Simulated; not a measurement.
**Single-point calculation of Ga32P31 (charge +3) (part 1 of 2)**

System: Ga32P31 (defect cell, 63 atoms in the cell, total charge +3).
Method: DFT, HSE06, PAW, plane waves (unnamed code).

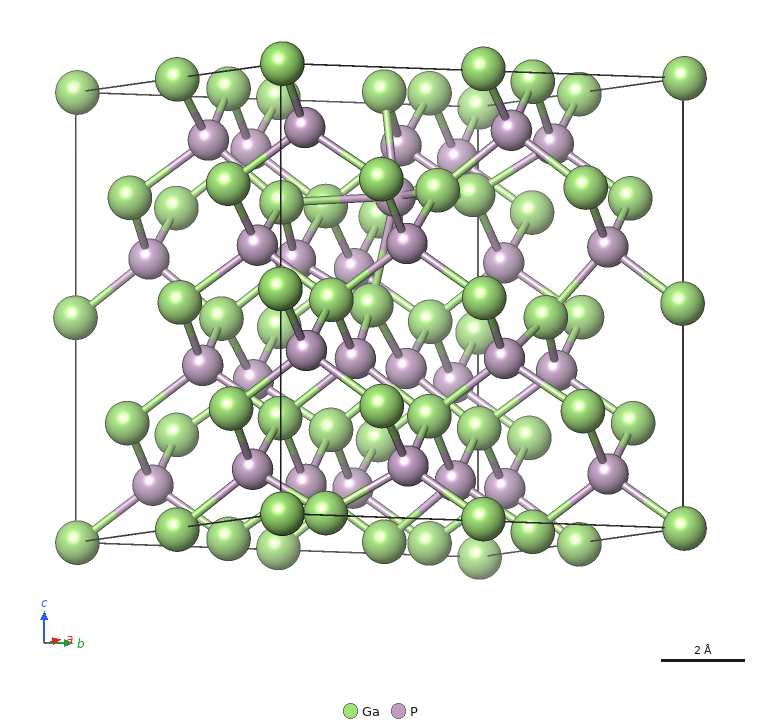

The structure as given in the input (ball-and-stick view of the cell of the calculation, seen at an oblique angle). An atom can appear more than once, as a periodic image.

**Input file**
```yaml
crystal:
  lattice:
    - [10.876976, 0.000000, 0.000000]
    - [0.000000, 10.876976, 0.000000]
    - [0.000000, 0.000000, 10.876976]
  atoms:
    - { symbol: Ga, position: [0.000474, 0.003561, 0.999576] }
    - { symbol: Ga, position: [0.000623, 0.998619, 0.499050] }
    - { symbol: Ga, position: [0.006482, 0.500337, 0.003695] }
    - { symbol: Ga, position: [0.006938, 0.502114, 0.494942] }
    - { symbol: Ga, position: [0.499814, 0.997195, 0.996385] }
    - { symbol: Ga, position: [0.499895, 0.003794, 0.501239] }
    - { symbol: Ga, position: [0.490750, 0.516752, 0.986887] }
    - { symbol: Ga, position: [0.491114, 0.484299, 0.511344] }
    - { symbol: Ga, position: [0.253471, 0.250429, 0.999942] }
    - { symbol: Ga, position: [0.235653, 0.241865, 0.490032] }
    - { symbol: Ga, position: [0.235566, 0.759405, 0.007559] }
    - { symbol: Ga, position: [0.253756, 0.751756, 0.498622] }
    - { symbol: Ga, position: [0.772031, 0.227837, 0.023204] }
    - { symbol: Ga, position: [0.754445, 0.250718, 0.498810] }
    - { symbol: Ga, position: [0.754366, 0.751648, 0.999754] }
    - { symbol: Ga, position: [0.771821, 0.775233, 0.475864] }
    - { symbol: Ga, position: [0.249352, 0.000641, 0.248978] }
    - { symbol: Ga, position: [0.262405, 0.000602, 0.748692] }
    - { symbol: Ga, position: [0.262313, 0.500706, 0.249524] }
    - { symbol: Ga, position: [0.237655, 0.499937, 0.748397] }
    - { symbol: Ga, position: [0.754497, 0.001166, 0.249067] }
    - { symbol: Ga, position: [0.741347, 0.000792, 0.749396] }
    - { symbol: Ga, position: [0.741351, 0.501202, 0.249166] }
    - { symbol: Ga, position: [0.782529, 0.500785, 0.748506] }
    - { symbol: Ga, position: [0.000503, 0.250602, 0.247005] }
    - { symbol: Ga, position: [0.007058, 0.246257, 0.750345] }
    - { symbol: Ga, position: [0.000432, 0.751057, 0.252085] }
    - { symbol: Ga, position: [0.006314, 0.755095, 0.748532] }
    - { symbol: Ga, position: [0.499998, 0.252745, 0.252393] }
    - { symbol: Ga, position: [0.490022, 0.261712, 0.732336] }
    - { symbol: Ga, position: [0.499703, 0.748029, 0.245781] }
    - { symbol: Ga, position: [0.491949, 0.737011, 0.764767] }
    - { symbol: P, position: [0.126495, 0.126980, 0.123074] }
    - { symbol: P, position: [0.126639, 0.117054, 0.625375] }
    - { symbol: P, position: [0.126237, 0.624573, 0.132938] }
    - { symbol: P, position: [0.124279, 0.629566, 0.620745] }
    - { symbol: P, position: [0.621592, 0.122554, 0.126585] }
    - { symbol: P, position: [0.625529, 0.132505, 0.624433] }
    - { symbol: P, position: [0.624967, 0.625048, 0.116985] }
    - { symbol: P, position: [0.384819, 0.376200, 0.116490] }
    - { symbol: P, position: [0.348064, 0.368811, 0.617041] }
    - { symbol: P, position: [0.373691, 0.876056, 0.124396] }
    - { symbol: P, position: [0.385252, 0.867628, 0.624759] }
    - { symbol: P, position: [0.873095, 0.380892, 0.126313] }
    - { symbol: P, position: [0.887773, 0.370738, 0.619245] }
    - { symbol: P, position: [0.878104, 0.875934, 0.124403] }
    - { symbol: P, position: [0.873012, 0.877870, 0.629084] }
    - { symbol: P, position: [0.373504, 0.125007, 0.373405] }
    - { symbol: P, position: [0.384560, 0.133386, 0.873487] }
    - { symbol: P, position: [0.384910, 0.625013, 0.382111] }
    - { symbol: P, position: [0.347494, 0.631536, 0.879768] }
    - { symbol: P, position: [0.877795, 0.125799, 0.374225] }
    - { symbol: P, position: [0.872156, 0.124514, 0.869730] }
    - { symbol: P, position: [0.871957, 0.621456, 0.373150] }
    - { symbol: P, position: [0.887322, 0.630683, 0.879175] }
    - { symbol: P, position: [0.126398, 0.377172, 0.365479] }
    - { symbol: P, position: [0.124074, 0.372404, 0.877848] }
    - { symbol: P, position: [0.126494, 0.874712, 0.375287] }
    - { symbol: P, position: [0.126056, 0.884522, 0.872649] }
    - { symbol: P, position: [0.625477, 0.376200, 0.380760] }
    - { symbol: P, position: [0.574113, 0.501567, 0.748095] }
    - { symbol: P, position: [0.621571, 0.878694, 0.370517] }
    - { symbol: P, position: [0.624919, 0.868646, 0.873243] }
  symmetry: { detect: false }
kpoints:
  mp_grid: { grid: [1, 1, 1], shift: [0.25, 0.25, 0.25] }
hamiltonian:
  xc: hse06
total_charge: 3
scf:
  occupations: { method: fermi_dirac, width: 0.01 }
output:
  forces: true
  eigenvalues: true
  populations: true
  charged_corrections: { epsilon: 11.1 }
  eigenstates: { kpoints: [[0.25, 0.25, 0.25]], e_range: [-6.0, 6.0], localisation: true }
```

Machine: 1 × NVIDIA H100 80GB HBM3, 4 threads of AMD EPYC, 65 GiB of memory available, shared host.

Launched with:
```bash
dft run in.yaml --threads 4 --pin off --max-ram 61750MiB --runs-dir r --events-out ev --progress --plain --backend cuda --devices 0, --max-vram 37GiB
```

**The program's output**
```
Pseudopotentials: kind: paw
Functional definition: HSE06
  parameter a = 0.25
  parameter omega = 0.11/bohr
  exchange = pbe_x - a*pbe_x_sr(omega) + a*exact_x_sr(omega)
  correlation = pbe_c
Crystal: 63 atoms, lattice volume = 1286.840 Å³
Basis set: ecut = 420 eV, 25269 PW (Γ), exchange–correlation on 150×150×150 points (8 copies of the dense FFT grid, shifted against one another)
Bands: 347, of which v1, the nominal top of the filled ones, is band 284 counted from 1 (283 counted from 0)
Symmetry: 1 space group operations
k-points: 1
Non-local potential: Ga, projectors of the file, l = 0: 2, l = 1: 2, l = 2: 3, l = 3: 1
Non-local potential: P, projectors of the file, l = 0: 2, l = 1: 2, l = 2: 2
PAW form: soft (Blöchl's): semilocal exchange-correlation on the pseudo side does not see the compensation charge
PAW frozen core: Ga, regenerated for the run's functional, and the local potential with it (the file was generated under x = pbe(κ = 0.804, μ = 0.2195149727645171), c = pbe(β = 0.06672455060314922))
PAW frozen core: P, regenerated for the run's functional, and the local potential with it (the file was generated under x = pbe(κ = 0.804, μ = 0.2195149727645171), c = pbe(β = 0.06672455060314922))
PAW one-centre angular grid: Ga, 590 points (default); XC on 64 Gauss nodes
PAW one-centre angular grid: P, 110 points (default); XC on 64 Gauss nodes
Initial density: superposition of atomic densities (neutral atoms scaled as one to the charged cell's electrons: chi_scale 0, normalization atom), corrected by the library's trained network
Initial wavefunctions: pseudopotential atomic-orbital guess
Functional: x = pbe(κ = 0.804, μ = 0.2195149727645171), c = pbe(β = 0.06672455060314922), warm-up for x = pbe(κ = 0.804, μ = 0.2195149727645171) + 0.25 (exact − pbe) at short range (hse, ω = 0.20786987370883472 Å⁻¹), c = pbe(β = 0.06672455060314922); HSE06 as pw.x's `hse` composes it (authors' and Libxc's form: `xc: wpbeh`)
SCF iter   1: F=—  HF=-144527.961245 eV  |F-HF|=—  |Δ(HF+E_count)|=         —  Δρ=1.90e-2  dr2=4.20e0  ethr=1.77e-3  ⟨swp⟩=17.0  Hψ=1500  notcnv=0
preconditioner: auto → none  [insulator: Δε(μ)=1.232 eV  Ē_g=14.414 eV  σ=0.010 eV  W_gap=1.00  n_scr=256 (ndim 8)  ℏωp=24.7 eV  f_vac=0.017  D(μ)=0.00/eV (n_scr^D=0)]
SCF iter   2: F=—  HF=-144526.972374 eV  |F-HF|=—  |Δ(HF+E_count)|=   9.89e-1  Δρ=5.02e-3  dr2=3.12e0  ethr=7.39e-4  ⟨swp⟩=7.0  Hψ=1168  notcnv=0
SCF iter   3: F=—  HF=-144526.564422 eV  |F-HF|=—  |Δ(HF+E_count)|=   4.08e-1  Δρ=3.36e-3  dr2=1.24e0  ethr=5.49e-4  ⟨swp⟩=13.0  Hψ=976  notcnv=0  defer=5
SCF iter   4: F=—  HF=-144526.354898 eV  |F-HF|=—  |Δ(HF+E_count)|=   2.10e-1  Δρ=2.04e-3  dr2=1.29e-1  ethr=2.19e-4  ⟨swp⟩=9.0  Hψ=797  notcnv=0  defer=5
iter 5 solved again at ethr=1.95e-6 eV; its pass at ethr=2.27e-5 eV (dr2=1.11e-2 eV) is discarded
SCF iter   5: F=—  HF=-144526.350844 eV  |F-HF|=—  |Δ(HF+E_count)|=   4.05e-3  Δρ=5.24e-4  dr2=1.25e-2  ethr=1.95e-6  ⟨swp⟩=11.0  Hψ=2022  notcnv=0  defer=12
eigensolver tolerance schedule calibrated: the retry pair's looser diagonalisation under-reported the residual by θ = 0.11 (0.11/decade); ethr = c·dr2/N_el runs at the constant in force after the calibration composes with the one it found (an armed cap, an earlier calibration), c = 8.9e-2
SCF iter   6: F=—  HF=-144526.352338 eV  |F-HF|=—  |Δ(HF+E_count)|=   1.49e-3  Δρ=2.59e-4  dr2=4.14e-3  ethr=1.95e-6  ⟨swp⟩=9.0  Hψ=953  notcnv=0  defer=14
SCF iter   7: F=—  HF=-144526.354444 eV  |F-HF|=—  |Δ(HF+E_count)|=   2.11e-3  Δρ=2.35e-4  dr2=3.31e-3  ethr=6.49e-7  ⟨swp⟩=10.0  Hψ=1107  notcnv=0  defer=6
SCF iter   8: F=—  HF=-144526.354739 eV  |F-HF|=—  |Δ(HF+E_count)|=   2.95e-4  Δρ=1.39e-4  dr2=1.33e-3  ethr=5.19e-7  ⟨swp⟩=11.0  Hψ=794  notcnv=0  defer=4
SCF iter   9: F=—  HF=-144526.354663 eV  |F-HF|=—  |Δ(HF+E_count)|=   7.63e-5  Δρ=7.11e-5  dr2=2.19e-4  ethr=2.08e-7  ⟨swp⟩=6.0  Hψ=774  notcnv=0  defer=3
SCF iter  10: F=-144526.354600 eV  HF=-144526.354652 eV  |F-HF|=5.20e-5  |Δ(HF+E_count)|=   1.03e-5  Δρ=2.92e-5  dr2=5.63e-5  ethr=3.44e-8  ⟨swp⟩=6.0  Hψ=746  notcnv=0  defer=2
SCF 1 stopped early in 10 iterations: F = -144526.354600 eV  dr2 = 5.63e-5
  greatest PAW one-centre occupation: 0.995 electrons in one spin orbital (limit 2), on the Ga atom at site 15 (counted from 0), in its partial waves of l = 2
Initial density: handed on by an earlier stage of this run
Initial wavefunctions: those handed on with the density
Functional: x = pbe(κ = 0.804, μ = 0.2195149727645171) + 0.25 (exact − pbe) at short range (hse, ω = 0.20786987370883472 Å⁻¹), c = pbe(β = 0.06672455060314922); HSE06 as pw.x's `hse` composes it (authors' and Libxc's form: `xc: wpbeh`)
Exchange kernel: α = 0.2500, screened, ω = 0.2079 Å⁻¹, Wigner–Seitz truncation, v(0) = 943.5736 eV·Å³, q-mesh 1×1×1, nearest image of the exchange supercell L = 10.88 Å, pair-density grid 48×48×48, without the augmentation charges, whose exchange is taken in its separable form (sized by the pseudopotential files, 75×75×75 at the most)
Frozen-core exchange: fock
SCF iter   1: F=—  HF=-144559.607099 eV  |F-HF|=—  |Δ(HF+E_count)|=         —  Δρ=1.31e-2  dr2=9.29e-1  ethr=9.91e-8  ⟨swp⟩=14.0  Hψ=2317  notcnv=0
preconditioner: auto → none  [insulator: Δε(μ)=1.795 eV  Ē_g=16.546 eV  σ=0.010 eV  W_gap=1.00  n_scr=256 (ndim 8)  ℏωp=24.7 eV  f_vac=0.023  D(μ)=0.00/eV (n_scr^D=0)]
SCF iter   2: F=—  HF=-144559.216523 eV  |F-HF|=—  |Δ(HF+E_count)|=   3.91e-1  Δρ=3.16e-3  dr2=4.48e-1  ethr=9.91e-8  ⟨swp⟩=6.0  Hψ=1755  notcnv=0
SCF iter   3: F=—  HF=-144559.143400 eV  |F-HF|=—  |Δ(HF+E_count)|=   7.31e-2  Δρ=2.44e-3  dr2=8.80e-2  ethr=9.91e-8  ⟨swp⟩=6.0  Hψ=1714  notcnv=0
SCF iter   4: F=—  HF=-144559.399263 eV  |F-HF|=—  |Δ(HF+E_count)|=   2.56e-1  Δρ=2.26e-3  dr2=5.38e-2  ethr=9.91e-8  ⟨swp⟩=6.0  Hψ=1697  notcnv=0
SCF iter   5: F=—  HF=-144559.387659 eV  |F-HF|=—  |Δ(HF+E_count)|=   1.16e-2  Δρ=5.91e-4  dr2=1.97e-2  ethr=9.91e-8  ⟨swp⟩=5.0  Hψ=1442  notcnv=0
SCF iter   6: F=—  HF=-144559.384119 eV  |F-HF|=—  |Δ(HF+E_count)|=   3.54e-3  Δρ=1.43e-4  dr2=1.66e-3  ethr=9.91e-8  ⟨swp⟩=5.0  Hψ=1260  notcnv=0
SCF iter   7: F=—  HF=-144559.389338 eV  |F-HF|=—  |Δ(HF+E_count)|=   5.22e-3  Δρ=2.27e-4  dr2=1.21e-3  ethr=9.91e-8  ⟨swp⟩=6.0  Hψ=1241  notcnv=0
SCF iter   8: F=—  HF=-144559.389161 eV  |F-HF|=—  |Δ(HF+E_count)|=   1.76e-4  Δρ=5.26e-5  dr2=2.58e-4  ethr=9.91e-8  ⟨swp⟩=3.0  Hψ=717  notcnv=0
SCF iter   9: F=-144559.389114 eV  HF=-144559.389131 eV  |F-HF|=1.67e-5  |Δ(HF+E_count)|=   3.06e-5  Δρ=1.46e-5  dr2=7.13e-5  ethr=3.22e-8  ⟨swp⟩=3.0  Hψ=671  notcnv=0
SCF 2 stopped early in 9 iterations: F = -144559.389114 eV  dr2 = 7.13e-5
  Residual-converged pass: ⟨swp⟩=5.0  Hψ=1193  notcnv=0  max |occ|·‖R‖ = 4.7e-6 eV (tolerance 6.7e-6 eV)  dr2=6.95e-5  dr2_onsite=4.59e-7  max |Δocc| = 0.0e0
hybrid outer 1: dexx = +2.882e-1 eV, tail = 7.17e-4 eV
SCF iter   1: F=—  HF=-144559.383254 eV  |F-HF|=—  |Δ(HF+E_count)|=         —  Δρ=4.33e-5  dr2=6.46e-5  ethr=6.31e-7  ⟨swp⟩=10.0  Hψ=964  notcnv=0
preconditioner: auto → none  [insulator: Δε(μ)=1.801 eV  Ē_g=16.351 eV  σ=0.010 eV  W_gap=1.00  n_scr=256 (ndim 8)  ℏωp=24.7 eV  f_vac=0.024  D(μ)=0.00/eV (n_scr^D=0)]
SCF iter   2: F=—  HF=-144559.383256 eV  |F-HF|=—  |Δ(HF+E_count)|=   2.41e-6  Δρ=2.17e-5  dr2=2.93e-5  ethr=8.24e-9  ⟨swp⟩=4.0  Hψ=990  notcnv=0
SCF iter   3: F=—  HF=-144559.383274 eV  |F-HF|=—  |Δ(HF+E_count)|=   1.79e-5  Δρ=1.83e-5  dr2=6.40e-6  ethr=4.01e-9  ⟨swp⟩=5.0  Hψ=768  notcnv=0  defer=12
SCF iter   4: F=—  HF=-144559.383273 eV  |F-HF|=—  |Δ(HF+E_count)|=   1.27e-6  Δρ=6.38e-6  dr2=1.12e-6  ethr=8.42e-10  ⟨swp⟩=5.0  Hψ=904  notcnv=0  defer=19
SCF iter   5: F=—  HF=-144559.383274 eV  |F-HF|=—  |Δ(HF+E_count)|=   1.06e-6  Δρ=2.78e-6  dr2=6.90e-7  ethr=1.38e-10  ⟨swp⟩=9.0  Hψ=966  notcnv=0  defer=12
SCF iter   6: F=—  HF=-144559.383274 eV  |F-HF|=—  |Δ(HF+E_count)|=   6.81e-8  Δρ=1.36e-6  dr2=2.64e-7  ethr=1.01e-10  ⟨swp⟩=6.0  Hψ=761  notcnv=0  defer=7
SCF iter   7: F=-144559.383274 eV  HF=-144559.383274 eV  |F-HF|=7.89e-9  |Δ(HF+E_count)|=   4.06e-8  Δρ=5.95e-7  dr2=1.84e-8  ethr=3.40e-11  ⟨swp⟩=6.0  Hψ=738  notcnv=0  defer=7
SCF 3 converged in 7 iterations: F = -144559.383274 eV  dr2 = 1.84e-8
  Residual-converged pass: ⟨swp⟩=4.0  Hψ=914  notcnv=0  max |occ|·‖R‖ = 2.3e-6 eV (tolerance 2.5e-6 eV)  dr2=1.89e-8  dr2_onsite=2.76e-9  max |Δocc| = 0.0e0
```

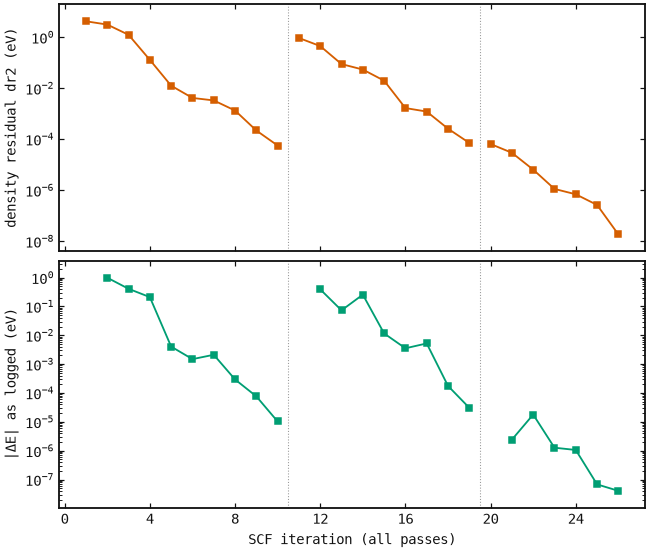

Convergence of the self-consistent field: density residual dr2 and size of the energy change against the SCF iteration. The run starts with a semilocal functional; after that each stretch between dotted lines is one SCF of the hybrid functional between two exact rebuilds of the exchange operator by the outer loop. Early passes are stopped at a loose threshold. The passes take 10, 9 and 7 iterations.

The HSE06 single point behind this (63 atoms in its input) took 42 s of wall time on one NVIDIA H100 GPU, with 4 threads of AMD EPYC 7R13. The machine was shared with other jobs. The unnamed code was a development build.
